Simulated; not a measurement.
**Run report: C7H7F6GaO2 (charge +1), geometry relaxation (part 2 of 2)**

Continued. System: C7H7F6GaO2 (GaMe2(hfac)), charge +1, multiplicity 2. Method: UKS PBE-D4/def2-SVP. The geometry: PBE-D4/def2-SVP start.

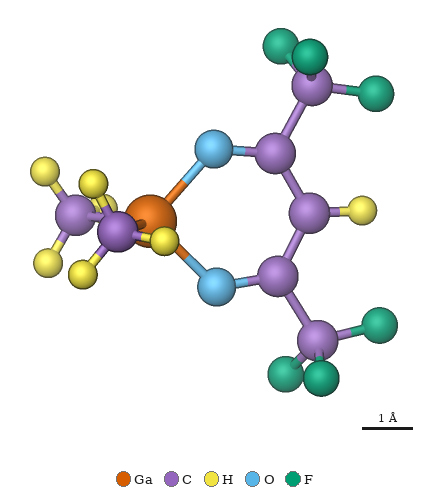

Fig. 1: The geometry at step 5 of the log (ball-and-stick view, seen at a tilt).

## Trajectory as extended XYZ, continued
```
23
Properties=species:S:1:pos:R:3:forces:R:3 step=3 energy=-80076.40947
Ga    1.2623   -0.0496    0.9903   -0.2577   0.0096  -0.2138
C     0.8087   -0.0261    2.9570    0.1880  -0.0070   0.1020
H    -0.2967    0.0313    2.9802    0.0259  -0.0014   0.0086
H     1.3040    0.8720    3.3810   -0.0696  -0.1033  -0.0474
H     1.2084   -0.9717    3.3785   -0.0586   0.1082  -0.0461
C     3.1002   -0.1136    0.1677    0.1170   0.0085   0.1596
H     2.9106   -0.2734   -0.9114    0.0153   0.0044   0.0213
H     3.6396   -0.9566    0.6462   -0.0593   0.0933  -0.0683
H     3.5660    0.8690    0.3894   -0.0472  -0.1066  -0.0349
O     0.2356    1.3815    0.1151    0.2094   0.0178   0.1688
C    -0.7696    1.2732   -0.6569   -0.2122  -0.2731  -0.1613
C    -1.3537    2.6210   -1.1568    0.0354  -0.1371   0.0390
F    -0.3987    3.2810   -1.8203   -0.0042   0.0446  -0.0131
F    -1.7439    3.3339   -0.0942   -0.0130   0.0502  -0.0034
F    -2.4016    2.4107   -1.9664    0.0054   0.0431   0.0002
C    -1.3622    0.0481   -1.0684    0.0604  -0.0025   0.0458
C    -0.8681   -1.2177   -0.6496   -0.1924   0.2893  -0.1595
C    -1.5444   -2.5177   -1.1595    0.0446   0.1331   0.0404
F    -1.8953   -3.2630   -0.1076   -0.0156  -0.0465  -0.0016
F    -0.6607   -3.1831   -1.9133   -0.0056  -0.0476  -0.0155
F    -2.6308   -2.2293   -1.8905    0.0014  -0.0425  -0.0029
O     0.1228   -1.4004    0.1267    0.2107  -0.0338   0.1681
H    -2.2325    0.0806   -1.7375    0.0219  -0.0008   0.0139
23
Properties=species:S:1:pos:R:3:forces:R:3 step=4 energy=-80076.43178
Ga    1.2087   -0.0472    0.9489   -0.0002   0.0016   0.0086
C     0.8895   -0.0294    2.9537    0.1036  -0.0008  -0.0035
H    -0.2140    0.0299    3.0316    0.0336  -0.0017   0.0252
H     1.4123    0.8673    3.3416   -0.0540  -0.0708  -0.0282
H     1.3130   -0.9777    3.3397   -0.0450   0.0719  -0.0262
C     3.1051   -0.1124    0.2433    0.0148  -0.0002   0.0959
H     2.9659   -0.2637   -0.8453    0.0300   0.0020   0.0225
H     3.6065   -0.9615    0.7478   -0.0383   0.0641  -0.0538
H     3.5545    0.8673    0.5002   -0.0272  -0.0662  -0.0264
O     0.2057    1.3737    0.0969    0.1511   0.1708   0.1090
C    -0.7994    1.2697   -0.6815   -0.2444  -0.2823  -0.1658
C    -1.3761    2.6224   -1.1763    0.0568  -0.1635   0.0534
F    -0.4175    3.2810   -1.8357    0.0234   0.0522  -0.0274
F    -1.7643    3.3346   -0.1127   -0.0178   0.0507   0.0211
F    -2.4225    2.4200   -1.9876   -0.0293   0.0332  -0.0244
C    -1.3913    0.0489   -1.0957    0.0714  -0.0035   0.0455
C    -0.8975   -1.2122   -0.6732   -0.2196   0.3009  -0.1723
C    -1.5668   -2.5183   -1.1770    0.0707   0.1604   0.0529
F    -1.9158   -3.2608   -0.1229   -0.0209  -0.0521   0.0266
F    -0.6797   -3.1842   -1.9260    0.0184  -0.0535  -0.0295
F    -2.6522   -2.2383   -1.9103   -0.0339  -0.0305  -0.0259
O     0.0945   -1.3901    0.1085    0.1389  -0.1821   0.1095
H    -2.2586    0.0810   -1.7681    0.0181  -0.0008   0.0131
23
Properties=species:S:1:pos:R:3:forces:R:3 step=5 energy=-80076.44039
Ga    1.1778   -0.0456    0.9266    0.0075   0.0001   0.0173
C     0.9552   -0.0314    2.9505   -0.0097   0.0056  -0.0281
H    -0.1440    0.0305    3.0860    0.0672  -0.0035  -0.0015
H     1.4994    0.8624    3.3103   -0.0297  -0.0321  -0.0153
H     1.3955   -0.9809    3.3092   -0.0242   0.0297  -0.0127
C     3.1096   -0.1121    0.3044   -0.0247  -0.0040  -0.0034
H     3.0230   -0.2557   -0.7920    0.0107   0.0057   0.0567
H     3.5812   -0.9654    0.8269   -0.0211   0.0290  -0.0300
H     3.5465    0.8638    0.5901   -0.0154  -0.0289  -0.0140
O     0.1821    1.3795    0.0827    0.0140   0.0568   0.0139
C    -0.8260    1.2656   -0.7003   -0.0247  -0.0938  -0.0309
C    -1.3976    2.6187   -1.1944    0.0249  -0.0577   0.0299
F    -0.4365    3.2780   -1.8516    0.0130   0.0128  -0.0132
F    -1.7855    3.3332   -0.1313   -0.0104   0.0191   0.0144
F    -2.4437    2.4238   -2.0083   -0.0167   0.0074  -0.0153
C    -1.4129    0.0494   -1.1159    0.0332  -0.0014   0.0340
C    -0.9224   -1.2066   -0.6929   -0.0237   0.0957  -0.0248
C    -1.5874   -2.5136   -1.1941    0.0340   0.0563   0.0242
F    -1.9370   -3.2563   -0.1389   -0.0120  -0.0171   0.0168
F    -0.6983   -3.1827   -1.9396    0.0114  -0.0157  -0.0129
F    -2.6728   -2.2417   -1.9308   -0.0181  -0.0062  -0.0155
O     0.0719   -1.3939    0.0934    0.0140  -0.0578   0.0111
H    -2.2780    0.0811   -1.7901    0.0006   0.0000  -0.0008
23
Properties=species:S:1:pos:R:3:forces:R:3 step=6 energy=-80076.44142
Ga    1.1716   -0.0453    0.9240    0.0294  -0.0009   0.0291
C     0.9560   -0.0311    2.9423    0.0012   0.0019   0.0144
H    -0.1407    0.0332    3.0843    0.0140  -0.0006  -0.0044
H     1.5022    0.8609    3.3000   -0.0061  -0.0065   0.0016
H     1.3941   -0.9810    3.2994   -0.0050   0.0055   0.0012
C     3.0988   -0.1112    0.3052    0.0220  -0.0002  -0.0044
H     3.0168   -0.2476   -0.7911   -0.0036   0.0023   0.0133
H     3.5668   -0.9688    0.8216   -0.0011   0.0051  -0.0076
H     3.5371    0.8610    0.5975   -0.0009  -0.0075  -0.0036
O     0.1836    1.3827    0.0858    0.0023   0.0343  -0.0023
C    -0.8230    1.2636   -0.6987   -0.0260   0.0148  -0.0072
C    -1.3949    2.6151   -1.1926   -0.0037   0.0059  -0.0040
F    -0.4335    3.2752   -1.8500    0.0029  -0.0014  -0.0002
F    -1.7839    3.3312   -0.1301    0.0014  -0.0055  -0.0014
F    -2.4410    2.4214   -2.0077    0.0004  -0.0002   0.0010
C    -1.4087    0.0490   -1.1127   -0.0027  -0.0004  -0.0087
C    -0.9194   -1.2049   -0.6905   -0.0228  -0.0125  -0.0151
C    -1.5840   -2.5108   -1.1916   -0.0039  -0.0056  -0.0042
F    -1.9358   -3.2538   -0.1365   -0.0010   0.0044   0.0007
F    -0.6943   -3.1817   -1.9360    0.0018   0.0025   0.0032
F    -2.6689   -2.2404   -1.9306    0.0020  -0.0003  -0.0008
O     0.0739   -1.3971    0.0963    0.0005  -0.0353  -0.0012
H    -2.2728    0.0805   -1.7883   -0.0010   0.0000   0.0007
23
Properties=species:S:1:pos:R:3:forces:R:3 step=7 energy=-80076.44168
Ga    1.1744   -0.0452    0.9275   -0.0124   0.0007  -0.0049
C     0.9560   -0.0305    2.9456    0.0020  -0.0003   0.0035
H    -0.1406    0.0354    3.0824   -0.0090   0.0007   0.0026
H     1.5009    0.8604    3.3069    0.0022   0.0018  -0.0016
H     1.3901   -0.9809    3.3057    0.0017  -0.0023  -0.0019
C     3.1006   -0.1111    0.3034    0.0093   0.0016  -0.0030
H     3.0115   -0.2410   -0.7926    0.0000   0.0005  -0.0074
H     3.5701   -0.9727    0.8113   -0.0030  -0.0022   0.0017
H     3.5430    0.8583    0.5981   -0.0017   0.0005   0.0014
O     0.1832    1.3850    0.0866   -0.0006  -0.0114   0.0011
C    -0.8235    1.2643   -0.6981    0.0065   0.0012   0.0045
C    -1.3956    2.6151   -1.1936   -0.0039   0.0035  -0.0012
F    -0.4338    3.2747   -1.8509   -0.0009  -0.0012   0.0007
F    -1.7852    3.3316   -0.1316    0.0001  -0.0007  -0.0024
F    -2.4414    2.4208   -2.0091    0.0025   0.0002   0.0017
C    -1.4081    0.0488   -1.1125    0.0013  -0.0002   0.0018
C    -0.9193   -1.2059   -0.6905    0.0043  -0.0011   0.0061
C    -1.5842   -2.5112   -1.1922   -0.0022  -0.0034  -0.0035
F    -1.9376   -3.2535   -0.1371   -0.0018   0.0022  -0.0017
F    -0.6938   -3.1826   -1.9353   -0.0008  -0.0001   0.0029
F    -2.6683   -2.2405   -1.9326    0.0037  -0.0008   0.0003
O     0.0739   -1.3995    0.0968    0.0026   0.0106  -0.0002
H    -2.2723    0.0802   -1.7880    0.0001   0.0000  -0.0004
```

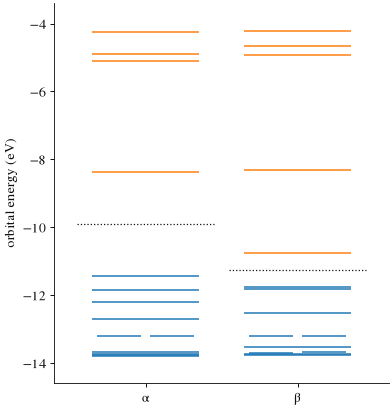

Fig. 2: Orbital energies near the frontier for α and β spins; the dotted line parts filled from empty levels, and levels within 0.02 eV of each other stand side by side. α: highest filled −11.42 eV, lowest empty −8.36 eV, 3.06 eV apart; β: highest filled −11.78 eV, lowest empty −10.76 eV, 1.02 eV apart.

This output came from the following input.

## The input
```yaml
crystal:
  periodic: [false, false, false]
  atoms:
    - {symbol: Ga, position_ang: [1.327145, -0.052667, 1.044308]}
    - {symbol: C, position_ang: [0.729274, -0.022808, 2.916494]}
    - {symbol: H, position_ang: [-0.375982, 0.033306, 2.965818]}
    - {symbol: H, position_ang: [1.148387, 0.853401, 3.450241]}
    - {symbol: H, position_ang: [1.057182, -0.938355, 3.448128]}
    - {symbol: C, position_ang: [3.050644, -0.116169, 0.102945]}
    - {symbol: H, position_ang: [2.891872, -0.302677, -0.978046]}
    - {symbol: H, position_ang: [3.698097, -0.920288, 0.507394]}
    - {symbol: H, position_ang: [3.586979, 0.848083, 0.216348]}
    - {symbol: O, position_ang: [0.280460, 1.418826, 0.134298]}
    - {symbol: C, position_ang: [-0.727895, 1.258552, -0.622328]}
    - {symbol: C, position_ang: [-1.326544, 2.588770, -1.130076]}
    - {symbol: F, position_ang: [-0.393098, 3.280657, -1.810026]}
    - {symbol: F, position_ang: [-1.730388, 3.334563, -0.083978]}
    - {symbol: F, position_ang: [-2.385996, 2.396639, -1.944484]}
    - {symbol: C, position_ang: [-1.320329, 0.047584, -1.026120]}
    - {symbol: C, position_ang: [-0.824165, -1.204721, -0.618408]}
    - {symbol: C, position_ang: [-1.513038, -2.485377, -1.139101]}
    - {symbol: F, position_ang: [-1.879696, -3.264158, -0.104597]}
    - {symbol: F, position_ang: [-0.653204, -3.179728, -1.910871]}
    - {symbol: F, position_ang: [-2.612704, -2.212990, -1.874159]}
    - {symbol: O, position_ang: [0.164017, -1.440868, 0.144971]}
    - {symbol: H, position_ang: [-2.191007, 0.080415, -1.688752]}
basis:
  gaussian: {orbitals: def2-SVP}
total_charge: 1
magnetization: {spin_polarized: true, initial_magnetization: 1}
hamiltonian: {xc: pbe, dispersion: d4}
scf: {lower_state_search: "off"}
output: {orbitals: {seedname: orbitals}}
relax: {f_tol: 0.03, max_steps: 70}
```

Launch command:
```bash
dft run in.yaml --threads 2 --pin off --events-out ev --progress --plain --max-ram 32768MiB --backend cuda --devices 0, --max-vram 18GiB
```

## Results in brief

| quantity | value |
| --- | --- |
| outcome | converged |
| total energy | −80076.4417 eV |
| mean-field energy | −80075.7733 eV |
| dispersion energy | −0.6684 eV |
| ⟨S²⟩ | 0.754 |
| HOMO (either spin) | −11.42 eV |
| LUMO (either spin) | −10.76 eV |
| largest force (length of the vector) at the end | 0.013 eV/Å |
| hardware | 2 CPU threads and a GPU, shared host |
| wall time | 38 s (CPU time 45 s) |
| peak memory | 0.92 GiB |

Hardware: one NVIDIA H100 GPU, with 2 threads of AMD EPYC 7R13. The machine and GPU were shared, and the program was a development build.
